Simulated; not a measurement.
# Phonon branches of AgBr

AgBr (space group P6₃/mmc, No. 194); a = 4.267 Å and c = 6.363 Å. The phonons were computed with PBE by linear response on a 3 × 3 × 2 mesh of wavevectors, at the computed lattice constants. The density of states is smoothed a little.

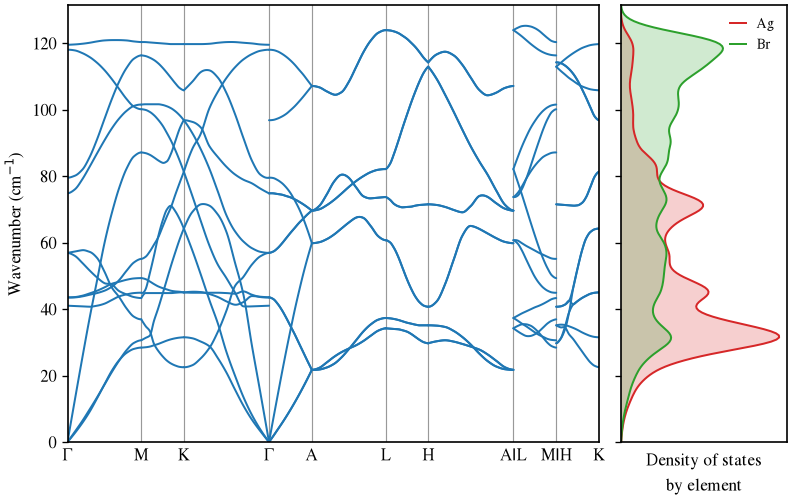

The primitive cell holds four atoms, which makes 12 branches: three acoustic ones and nine optical ones. In the lowest 30 % of the frequency range Ag has 73 % of the density of states, in the highest quarter Br has 87 %. The density of states peaks near 31.0 cm⁻¹; half of all modes lie below 62.0 cm⁻¹. Next to Γ, towards M, the slopes of the three acoustic branches are 0.6, 0.7 and 2.8 km/s; these are the speeds of sound in that direction. Along Γ–A, for example, the two lowest branches coincide: they are the transverse acoustic pair, which reaches 21.7 cm⁻¹ at A.

The structure was drawn up for calculations; no measured crystal of this kind stands behind it.

Cost of the run (DFPT phonons, PBE, AgBr, 4 atoms, k-mesh 9×9×6, cutoff 420 eV, q-mesh 3×3×2): 4.9 min of wall time on 4 threads of Arm Neoverse V2, shared host.
